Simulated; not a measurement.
# Be(10-11)/SrZrO3(001) interface (148 atoms): cost and accuracy of settings, part 2 of 3

Aim: see how far forces, energy and pressure of Be(10-11)/SrZrO3(001) interface (148 atoms) move when the settings change, and what each change costs. A setting counts as converged where the r.m.s. difference of forces stays under 1 % of the r.m.s. force.

Kohn-Sham DFT, PBE, PAW (set soft_2), plane waves.

The cell: 88 Be, 12 Sr, 12 Zr and 36 O. The host structure and its lattice constant were typed by rule, without a check against the phase diagram.

So far. Step 3 (Cutoff 300 eV): Forces differ from the reference by 18 meV/Å r.m.s., 3.4 % of their size, over a tolerance of 1 %; the energy by +119 meV/atom and the pressure by -0.061 GPa. The setting is coarser than the default on purpose. Step 4 (Functional revPBE): Forces differ from the reference by 24 meV/Å r.m.s., 4.5 % of their size; the pressure by +2.2 GPa.

**5. Accuracy high**

The program's preset is set to high. The cutoff stays at 420 eV, so this doesn't test the plane-wave basis.

This step: Kohn-Sham DFT, PBE, PAW (set soft_2), plane waves.

input.yaml

```yaml
crystal:
  lattice:
    - [12.9653, 0.0, 0.0]
    - [-2.59306, 7.77921, 0.0]
    - [0.0, 0.0, 17.90072]
  atoms:
    [... the 148 atom lines of step 2 ...]
kpoints:
  mp_grid: { grid: [2, 3, 1] }
hamiltonian:
  xc: pbe
scf:
  occupations: { method: fermi_dirac, width: 0.1 }
output:
  forces: true
  stress: true
  populations: intrinsic
  dos:
    method: { smearing: { sigma: 0.1 } }
    de: 0.1
    projected:
      site_lists:
        Be: [Be]
        O: [O]
        Sr: [Sr]
        Zr: [Zr]
        SrZrO3: [88, 89, 90, 91, 92, 93, 94, 95, 96, 97, 98, 99, 100, 101, 102, 103, 104, 105, 106, 107, 108, 109, 110, 111, 112, 113, 114, 115, 116, 117, 118, 119, 120, 121, 122, 123, 124, 125, 126, 127, 128, 129, 130, 131, 132, 133, 134, 135, 136, 137, 138, 139, 140, 141, 142, 143, 144, 145, 146, 147]
  eigenvalues: true
accuracy: high
```

The run is started by

```
$ dft run input.yaml --threads 4 --pin off --max-ram 8192MiB --backend cpu --events-out ev --progress --plain --runs-dir out
```

Numbers of over 12 decimals in the logs are rounded to 6 here.

Output:

```text
[...]
Crystal: 148 atoms, lattice volume = 1805.463 Å³
Basis set: ecut = 420 eV, 35283 PW (Γ), exchange–correlation on 200×128×270 points (8 copies of the dense FFT grid, shifted against one another)
Bands: 476, of which v1, the nominal top of the filled ones, is band 328 counted from 1 (327 counted from 0)
Symmetry: 1 space group operations
[...]
k-points: 4 of 6 (time reversal used)
[...]
SCF iter   1: F=—  HF=-121386.156809 eV  |F-HF|=—  |Δ(HF+E_count)|=         —  Δρ=4.89e-3  dr2=6.76e0  ethr=1.77e-3  ⟨swp⟩=9.5  Hψ=12373  notcnv=0  defer=317
[...]
SCF iter  15: F=—  HF=-121385.694229 eV  |F-HF|=—  |Δ(HF+E_count)|=   3.29e-9  Δρ=2.71e-7  dr2=5.49e-9  ethr=4.81e-12  ⟨swp⟩=2.0  Hψ=2140  notcnv=0
SCF iter  16: F=-121385.694229 eV  HF=-121385.694229 eV  |F-HF|=1.31e-9  |Δ(HF+E_count)|=  3.20e-10  Δρ=1.15e-7  dr2=1.41e-9  ethr=1.00e-12  ⟨swp⟩=4.0  Hψ=5342  notcnv=0
SCF 1 converged in 16 iterations: F = -121385.694229 eV  dr2 = 1.41e-9
[...]
SCF converged after 16 iterations
Free energy (F): -121385.694229 eV
[...]
Internal energy: -121384.818600 eV  (E = F + TS)
E sigma→0 (E₀):  -121385.256414 eV
Entropy (-TS):   -0.875629 eV (-5.916 meV/atom)
Fermi energy:    7.582566 eV
[...]
Σ components = -121385.694229   (vs F -121385.694229, Δ=0.00e0)
--- Forces (eV/Å), atoms counted from 1 ---
  atom   1  Be    -0.33243328     0.12976573     0.50592073
  atom   2  Be    -0.05715777    -0.10166519    -0.40896394
  atom   3  Be     0.52010145     0.24838104    -0.23723077
  atom   4  Be     0.09019941     0.18487762    -0.34369571
[...]
atom 148  O      0.37689650    -0.03889260    -0.15497706
  max |Σ_I F_I| component: 4.94e-5 eV/Å
--- Stress (GPa, compression-positive) ---
        1.590203       0.324574       0.310496
        0.324574       0.922994      -0.979514
        0.310496      -0.979514      -3.044220
  P = ⅓ Tr σ = -0.1770 GPa (-1.770 kbar)
--- Band table (eV) ---
[...]
--- intrinsic populations: 148 sites ---
  site symbol       q [e]
     0     Be      1.8149
     1     Be      1.8392
     2     Be      1.8266
[...]
147      O      6.9569
  spilling = -0.000000 (of n_electrons = 656.000000)
```

Wall time 4.5 min (4 threads of Intel Xeon Platinum 8488C (Sapphire Rapids), shared host); peak memory 5.6 GiB.

Forces differ from the reference by 0.011 meV/Å r.m.s., 0.0021 % of their size, well within a tolerance of 1 %.

**6. Functional BLYP**

BLYP pairs Becke exchange with LYP correlation, a common choice for molecules and liquids; it tends to underbind solids.

This step: Kohn-Sham DFT, BLYP, PAW (set soft_2), plane waves.

input.yaml: that of step 5 with these lines changed.

```diff
@@ -10,3 +10,3 @@
 hamiltonian:
-  xc: pbe
+  xc: blyp
 scf:
@@ -16,5 +16,5 @@
   stress: true
-  populations: intrinsic
+  populations: true
   dos:
-    method: { smearing: { sigma: 0.1 } }
+    method: { smearing: { sigma: 0.15 } }
     de: 0.1
@@ -28,2 +28 @@
   eigenvalues: true
-accuracy: high
```

Output:

```text
[...]
Crystal: 148 atoms, lattice volume = 1805.463 Å³
Basis set: ecut = 420 eV, 35283 PW (Γ), exchange–correlation on 180×120×240 points (8 copies of the dense FFT grid, shifted against one another)
Bands: 476, of which v1, the nominal top of the filled ones, is band 328 counted from 1 (327 counted from 0)
Symmetry: 1 space group operations
[...]
k-points: 4 of 6 (time reversal used)
[...]
SCF iter   1: F=—  HF=-121782.120532 eV  |F-HF|=—  |Δ(HF+E_count)|=         —  Δρ=1.61e-2  dr2=1.21e1  ethr=1.77e-3  ⟨swp⟩=9.5  Hψ=12254  notcnv=0  defer=334
[...]
SCF iter  14: F=—  HF=-121780.843485 eV  |F-HF|=—  |Δ(HF+E_count)|=   5.44e-8  Δρ=1.14e-6  dr2=1.71e-7  ethr=8.14e-11  ⟨swp⟩=2.0  Hψ=2125  notcnv=0  defer=388
SCF iter  15: F=-121780.843485 eV  HF=-121780.843485 eV  |F-HF|=3.44e-8  |Δ(HF+E_count)|=   1.68e-8  Δρ=4.89e-7  dr2=3.74e-8  ethr=1.52e-11  ⟨swp⟩=18.0  Hψ=11446  notcnv=0
SCF 1 converged in 15 iterations: F = -121780.843485 eV  dr2 = 3.74e-8
[...]
SCF converged after 15 iterations
Free energy (F): -121780.843485 eV
[...]
Internal energy: -121779.990342 eV  (E = F + TS)
E sigma→0 (E₀):  -121780.416913 eV
Entropy (-TS):   -0.853143 eV (-5.764 meV/atom)
Fermi energy:    8.012546 eV
[...]
Σ components = -121780.843485   (vs F -121780.843485, Δ=0.00e0)
--- Forces (eV/Å), atoms counted from 1 ---
  atom   1  Be    -0.30952680     0.02087442     0.64326320
  atom   2  Be    -0.06089968    -0.09773205    -0.40405908
  atom   3  Be     0.43984607     0.26573486    -0.25614425
  atom   4  Be     0.10990231     0.11696416    -0.38033288
[...]
atom 148  O      0.41039032    -0.05169025    -0.10749166
  max |Σ_I F_I| component: 1.08e-3 eV/Å
--- Stress (GPa, compression-positive) ---
        3.152355       0.065490       0.166290
        0.065490       3.184357      -0.527618
        0.166290      -0.527618      -0.489483
  P = ⅓ Tr σ = 1.9491 GPa (19.491 kbar)
--- Band table (eV) ---
[...]
--- Löwdin populations: 148 sites ---
  site symbol       q [e]
     0     Be      1.1664
     1     Be      1.2755
     2     Be      1.3033
[...]
147      O      6.8171
  spilling = 0.100169 (of n_electrons = 656.000000)
```

The job ended after 3.8 min (4 threads; peak memory 5.4 GiB).

Forces differ from the reference by 52 meV/Å r.m.s., 9.8 % of their size; the pressure by +2.1 GPa.

**7. Γ point alone**

Dropping to Γ tests how far the cell itself samples the zone.

This step: Kohn-Sham DFT, PBE, PAW (set soft_2), plane waves.

input.yaml: that of step 6 with these lines changed.

```diff
@@ -8,5 +8,5 @@
 kpoints:
-  mp_grid: { grid: [2, 3, 1] }
+  mp_grid: { grid: [1, 1, 1] }
 hamiltonian:
-  xc: blyp
+  xc: pbe
 scf:
```

Output:

```text
[...]
Crystal: 148 atoms, lattice volume = 1805.463 Å³
Basis set: ecut = 420 eV, 35283 PW (Γ), exchange–correlation on 180×120×240 points (8 copies of the dense FFT grid, shifted against one another)
Bands: 476, of which v1, the nominal top of the filled ones, is band 328 counted from 1 (327 counted from 0)
Symmetry: 1 space group operations
[...]
k-points: 1
[...]
SCF iter   1: F=—  HF=-121385.446385 eV  |F-HF|=—  |Δ(HF+E_count)|=         —  Δρ=5.77e-3  dr2=5.04e0  ethr=1.77e-3  ⟨swp⟩=9.0  Hψ=3097  notcnv=0  defer=70
[...]
SCF iter  14: F=-121384.978318 eV  HF=-121384.978319 eV  |F-HF|=8.09e-8  |Δ(HF+E_count)|=   3.78e-8  Δρ=8.65e-7  dr2=9.60e-8  ethr=1.52e-11  ⟨swp⟩=17.0  Hψ=3162  notcnv=0
SCF 1 converged in 14 iterations: F = -121384.978318 eV  dr2 = 9.60e-8
[...]
SCF converged after 14 iterations
Free energy (F): -121384.978318 eV
[...]
Internal energy: -121384.247695 eV  (E = F + TS)
E sigma→0 (E₀):  -121384.613007 eV
Entropy (-TS):   -0.730623 eV (-4.937 meV/atom)
Fermi energy:    7.556477 eV
[...]
--- Forces (eV/Å), atoms counted from 1 ---
  atom   1  Be    -0.35327294     0.03807471     0.34883146
  atom   2  Be    -0.06528747    -0.09623641    -0.35684816
  atom   3  Be     0.53594658     0.20730448    -0.08514408
  atom   4  Be     0.07278783     0.20009804    -0.36815411
  atom   5  Be    -0.07669321    -0.28686476     0.21386170
  atom   6  Be    -0.19349954     0.19892993     0.07021180
  atom   7  Be     0.07766443    -0.17215161     0.18786370
  atom   8  Be     0.08679250     0.19585455    -1.13504972
  atom   9  Be     0.05723951    -0.29002469     0.51924212
  atom  10  Be    -0.47686488     0.19880329    -0.62599933
  atom  11  Be    -0.25979268     0.32526343    -0.08756887
  atom  12  Be     0.27050115     0.24007195    -0.52669118
  atom  13  Be    -0.14568476     0.11513939     0.29037624
  atom  14  Be     0.23550416     0.06424808    -0.09791972
[...]
atom 147  O      0.01029244     0.05713426     0.41905607
  atom 148  O      0.37279153    -0.01198652    -0.16506263
  max |Σ_I F_I| component: 1.64e-3 eV/Å
--- Stress (GPa, compression-positive) ---
        0.517249      -0.511467       0.197604
       -0.511467       2.112524      -0.494152
        0.197604      -0.494152      -3.144078
  P = ⅓ Tr σ = -0.1714 GPa (-1.714 kbar)
--- Band table (eV) ---
[...]
--- Löwdin populations: 148 sites ---
  site symbol       q [e]
     0     Be      1.1779
     1     Be      1.2602
     2     Be      1.3061
[...]
147      O      6.7992
  spilling = 0.100177 (of n_electrons = 656.000000)
```

Elapsed: 34 s, on 4 threads; peak memory 2.8 GiB; 2.1 min of CPU time.

Forces differ from the reference by 66 meV/Å r.m.s., 13 % of their size, far over a tolerance of 1 %; the energy by +4.8 meV/atom. The setting is coarser than the default on purpose.

**8. Cutoff 200 eV**

A lower cutoff means fewer plane waves; the question is what that does to the forces. It goes from 420 to 200 eV.

input.yaml: that of step 7 with these lines changed.

```diff
@@ -8,3 +8,3 @@
 kpoints:
-  mp_grid: { grid: [1, 1, 1] }
+  mp_grid: { grid: [2, 3, 1] }
 hamiltonian:
@@ -28 +28,3 @@
   eigenvalues: true
+basis:
+  ecutwfc: "200 eV"
```

Output:

```text
[...]
Crystal: 148 atoms, lattice volume = 1805.463 Å³
Basis set: ecut = 200 eV, 11593 PW (Γ), exchange–correlation on 120×80×180 points (8 copies of the dense FFT grid, shifted against one another)
Bands: 476, of which v1, the nominal top of the filled ones, is band 328 counted from 1 (327 counted from 0)
Symmetry: 1 space group operations
[...]
k-points: 4 of 6 (time reversal used)
[...]
SCF iter   1: F=—  HF=-121161.990565 eV  |F-HF|=—  |Δ(HF+E_count)|=         —  Δρ=9.13e-2  dr2=7.76e1  ethr=1.77e-3  ⟨swp⟩=9.0  Hψ=11862  notcnv=0  defer=254
[...]
SCF iter  15: F=-121141.841939 eV  HF=-121141.841939 eV  |F-HF|=1.03e-8  |Δ(HF+E_count)|=   1.22e-8  Δρ=6.67e-7  dr2=1.62e-8  ethr=1.52e-11  ⟨swp⟩=16.2  Hψ=9516  notcnv=0
SCF 1 converged in 15 iterations: F = -121141.841939 eV  dr2 = 1.62e-8
[...]
SCF converged after 15 iterations
Free energy (F): -121141.841939 eV
[...]
Internal energy: -121140.965078 eV  (E = F + TS)
E sigma→0 (E₀):  -121141.403509 eV
Entropy (-TS):   -0.876861 eV (-5.925 meV/atom)
Fermi energy:    7.634902 eV
[...]
--- Forces (eV/Å), atoms counted from 1 ---
  atom   1  Be    -0.30219399     0.13843012     0.58529387
  atom   2  Be    -0.05328478    -0.10563226    -0.39729567
  atom   3  Be     0.50076302     0.22934475    -0.24742624
  atom   4  Be     0.08635967     0.17688873    -0.32800798
  atom   5  Be    -0.08022459    -0.24376606     0.14715432
  atom   6  Be    -0.18560567     0.18058808     0.21504468
  atom   7  Be     0.06854986    -0.20668319     0.26204797
  atom   8  Be     0.11607807     0.12481627    -1.20260763
  atom   9  Be     0.03871446    -0.22650537     0.59584799
  atom  10  Be    -0.43389836     0.24174044    -0.69826683
  atom  11  Be    -0.27504483     0.29341336    -0.27698541
  atom  12  Be     0.28452847     0.20030819    -0.44477724
  atom  13  Be    -0.18058805     0.16035614     0.20579658
  atom  14  Be     0.25049573     0.04705763     0.10128485
[...]
atom 147  O      0.22016572    -0.35060747     0.42180605
  atom 148  O      0.74605565    -0.02336042    -0.03132709
  max |Σ_I F_I| component: 2.68e-2 eV/Å
--- Stress (GPa, compression-positive) ---
        3.740126       0.435098       0.312529
        0.435098       2.717185      -1.000398
        0.312529      -1.000398      -1.053930
  P = ⅓ Tr σ = 1.8011 GPa (18.011 kbar)
--- Band table (eV) ---
[...]
--- Löwdin populations: 148 sites ---
  site symbol       q [e]
     0     Be      1.1669
     1     Be      1.2777
     2     Be      1.3055
[...]
147      O      6.8257
  spilling = 0.098871 (of n_electrons = 656.000000)
```

Run time: 2.1 min. Hardware: 4 threads; peak memory 4.4 GiB; 6.3 min of CPU time.

Forces differ from the reference by 148 meV/Å r.m.s., 28 % of their size, far over a tolerance of 1 %; the energy by +1648 meV/atom and the pressure by +2.0 GPa. The setting is coarser than the default on purpose.

**9. The ladder side by side**

Differences are against the plane-wave reference (Kohn-Sham DFT, PBE, PAW (set soft_2), plane waves), whose r.m.s. force component is 0.531 eV/Å. Energies are set beside the reference only for runs with its functional, potentials and electron count. The program adds a Pulay correction for the finite basis to its stress, so pressure follows the cutoff otherwise than in a code without one. Times are for 4 threads of Intel Xeon Platinum 8488C (Sapphire Rapids), shared host. The reference's time includes ELF and grids, which some other runs skip.

```tsv
run	Δ force, r.m.s. (meV/Å)	share of r.m.s. force (%)	Δ energy (meV/atom)	Δ pressure (GPa)	cycles	time	host memory (GiB)
reference	-	-	-	-	14	4.3 min	5.4
cutoff 300 eV	18.1	3.41	119	-0.0607	14	2.4 min	5.2
functional revPBE	23.9	4.51	-	2.17	14	4.1 min	5.5
accuracy high	0.011	0.0021	0	0	16	4.5 min	5.6
functional BLYP	52.1	9.83	-	2.13	15	3.8 min	5.4
Γ point alone	66.5	12.5	4.84	0.0056	14	34 s	2.8
cutoff 200 eV	148	28.0	1648	1.98	15	2.1 min	4.4
```

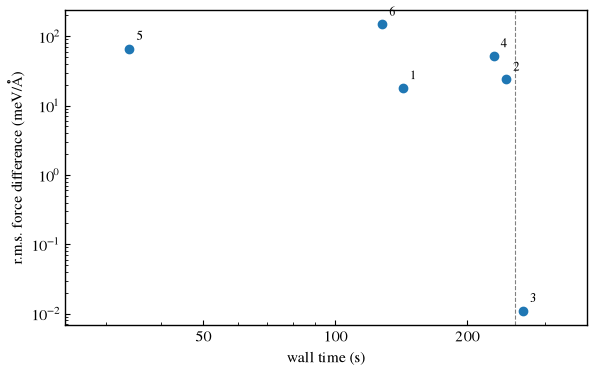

Force difference from the reference against wall time; the dashed line marks the reference's time. Points: 1 cutoff 300 eV; 2 functional revPBE; 3 accuracy high; 4 functional BLYP; 5 Γ point alone; 6 cutoff 200 eV.

**10. What the reference run shows**

With the settings judged, the reference run is read for its physics.

Neighbours are counted within 3.33 Å (O-Sr), 2.82 Å (O-Zr).

Length of the force by element and coordination:

```tsv
element	coordination	atoms	mean length of the force (eV/Å)	spread	least	most
Be	all	88	0.476	0.216	0.104	1.23
O	all	36	1.04	0.719	0.288	3.21
O	4	12	0.637	0.264	0.288	1.01
O	5	6	0.797	0.420	0.348	1.64
O	6	18	1.40	0.821	0.455	3.21
Sr	all	12	0.473	0.177	0.259	0.749
Sr	8	6	0.633	0.0946	0.457	0.749
Sr	12	6	0.312	0.0504	0.259	0.372
Zr	all	12	1.54	0.981	0.190	3.16
Zr	5	6	0.598	0.195	0.190	0.783
Zr	6	6	2.49	0.323	2.19	3.16
```

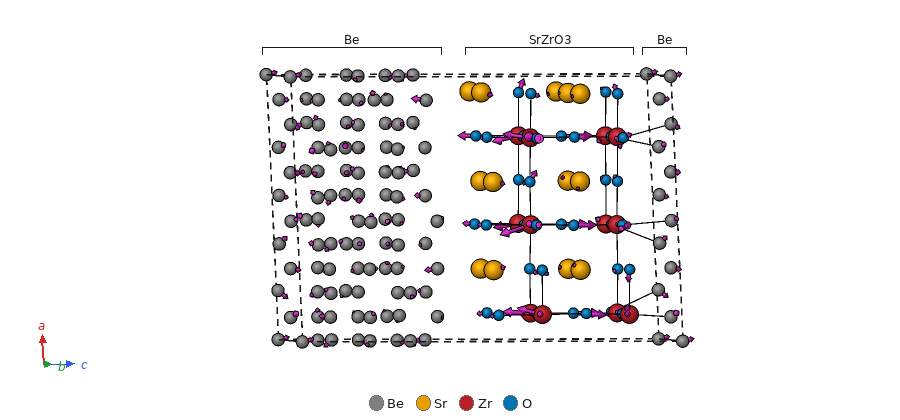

Forces as arrows; the longest in the cell is 3.21 eV/Å. Bonds to atoms that aren't drawn are left out. Some periodic images of atoms are drawn too.

Intrinsic-atomic-orbital charges by element and coordination:

```tsv
element	coordination	atoms	mean charge (e)	spread	least	most
Be	all	88	0.166	0.0113	0.139	0.197
O	all	36	-1.05	0.114	-1.33	-0.942
O	4	12	-0.987	0.0282	-1.03	-0.942
O	5	6	-1.29	0.0196	-1.33	-1.27
O	6	18	-1.02	0.0427	-1.10	-0.958
Sr	all	12	1.42	0.280	1.12	1.71
Sr	8	6	1.14	0.0132	1.12	1.16
Sr	12	6	1.70	0.0036	1.70	1.71
Zr	all	12	0.521	0.542	-0.0667	1.07
Zr	5	6	-0.0203	0.0332	-0.0667	0.0332
Zr	6	6	1.06	0.0098	1.04	1.07
```

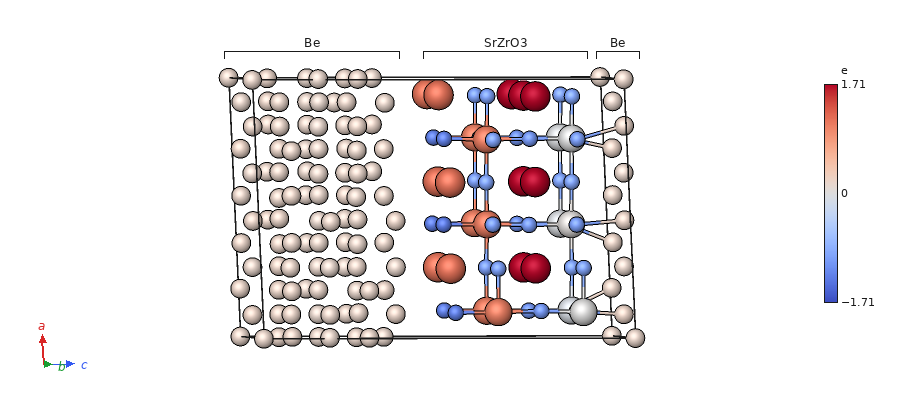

Atoms coloured by intrinsic-atomic-orbital charge. Bonds to atoms that aren't drawn are left out. Some periodic images of atoms are drawn too.

By region:

```tsv
region	atoms	mean length of the force (eV/Å)	net charge (e)
Be	88	0.476	14.6
SrZrO3	60	1.03	-14.6
```

States in the cell by windows of 1 eV, zero at the Fermi level; the larger projections on atomic orbitals stand beside the total:

```tsv
from (eV)	to (eV)	total	SrZrO3	O p	Be s	Zr d
-10	-9	5.5	0.0	0.0	5.4	0.0
-9	-8	9.0	0.0	0.0	8.7	0.0
-8	-7	12.1	0.1	0.0	11.5	0.0
-7	-6	18.4	3.1	2.0	14.1	0.8
-6	-5	52.1	34.8	24.8	14.8	8.0
-5	-4	72.5	51.6	40.0	15.5	9.0
-4	-3	66.3	42.0	36.9	14.6	3.3
-3	-2	77.0	51.2	47.7	11.0	1.6
-2	-1	51.3	28.2	26.8	7.2	0.6
-1	0	24.7	3.1	1.6	7.2	0.6
0	1	28.6	4.0	1.5	7.1	0.9
1	2	20.1	6.7	0.9	2.2	5.0
2	3	37.0	13.1	1.7	6.4	10.5
3	4	57.9	24.2	4.5	7.1	17.8
4	5	71.9	25.6	4.9	6.1	15.7
```

Between -26 and -10 eV lie 146 more states.

The stored curve holds about 535 of the 656 electrons; the rest, give or take the few that broadening carries across the Fermi level, lie in deeper levels below its range.

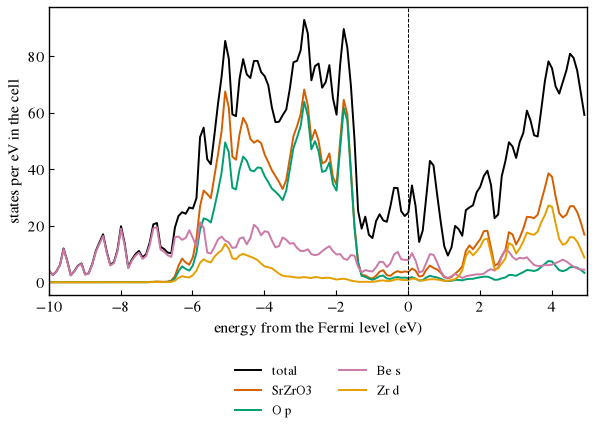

Total and projected density of states, with the broadening of the input.

The levels nearest the highest filled one (over half full), pooled over k-points and spins:

```tsv
level less the highest filled one (eV)	occupation
-0.102	1.53
-0.0803	1.44
-0.0634	1.37
-0.0469	1.30
-0.0215	1.18
0	1.07
0.0241	0.951
0.0871	0.652
0.0884	0.646
0.129	0.482
0.130	0.479
0.137	0.455
```

Planar average of the electrostatic potential energy along the normal, with the Fermi level as zero, after a running mean with a triangular window 4 Å wide at its base:

```tsv
height (Å)	potential energy (eV)
0.0	-3.14
0.7	-4.55
1.5	-6.16
2.1	-6.68
2.8	-6.88
3.6	-7.02
4.3	-6.76
4.9	-6.55
5.7	-5.10
6.4	-3.21
7.2	-1.12
7.8	-1.01
8.5	-2.85
9.2	-5.43
10.0	-6.90
10.6	-7.16
11.3	-7.27
12.1	-7.45
12.8	-7.65
13.4	-7.84
14.2	-7.93
14.9	-7.79
15.7	-6.85
16.3	-5.28
17.0	-3.34
17.8	-2.95
```

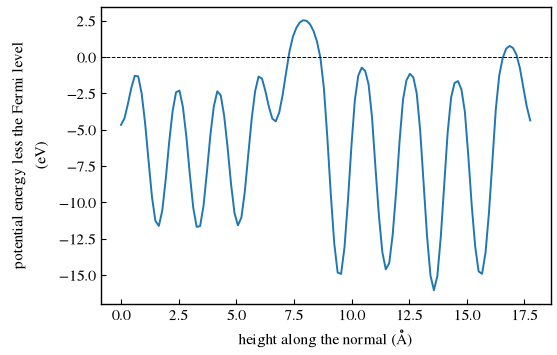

Planar average of the electrostatic potential energy; the dashed line is the Fermi level.

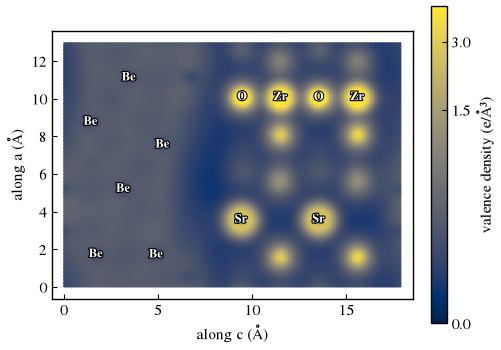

Valence density in the ca plane at fractional y = 0.322, with atoms of Be and Zr and O and Sr within 0.2 Å of it. It is the smooth field of the valence electrons, not physical close to the nuclei. The map starts off the cell's origin, so that atoms lie inside it. The colour scale is stretched toward low values.

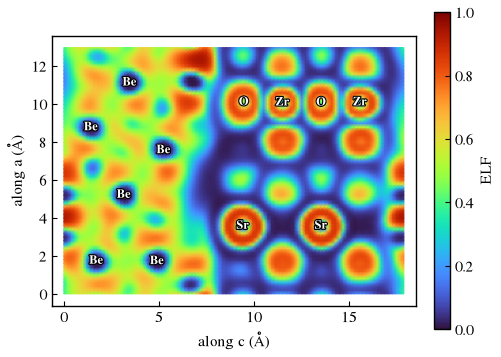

ELF in the ca plane at fractional y = 0.322, with atoms of Be and Zr and O and Sr within 0.2 Å of it. It is the smooth field of the valence electrons, not physical close to the nuclei. The map starts off the cell's origin, so that atoms lie inside it.

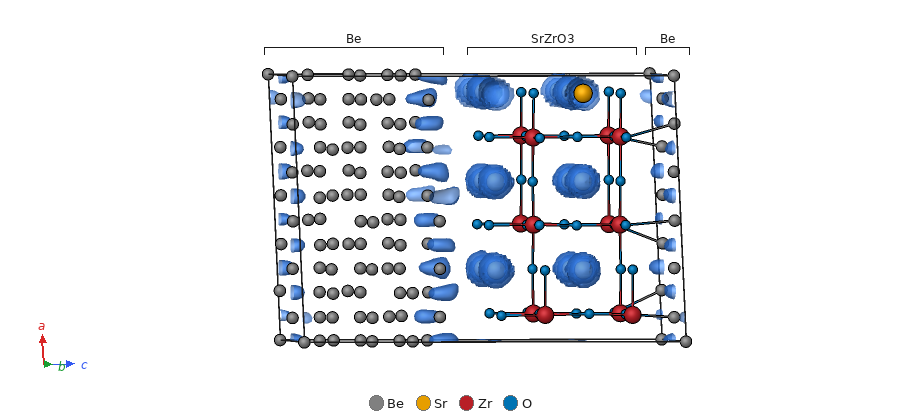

Surface of ELF = 0.85. Bonds to atoms that aren't drawn are left out.

Forces differ by site in this geometry: Zr atoms with 6 neighbours bear 2.5 eV/Å on average, against 0.60 eV/Å for those with 5. Mean intrinsic-atomic-orbital charges: Be +0.17, O -1.05, Sr +1.42, Zr +0.52 e. By these charges the region 'Be' has given 15 e to 'SrZrO3'; where the regions aren't neutral units, this includes their ionic charge.

(Part 2 of 3 ends here.)

[Logs are printed without paths, hosts, clocks, repeated set-up lines and the standing remarks that a program may print on its own settings, such as how far it seeks lower states.]

[Hosts, paths, dates, database ids (printed as entryN), source tags and the programs' standing remarks are cut or masked in the printed files.]
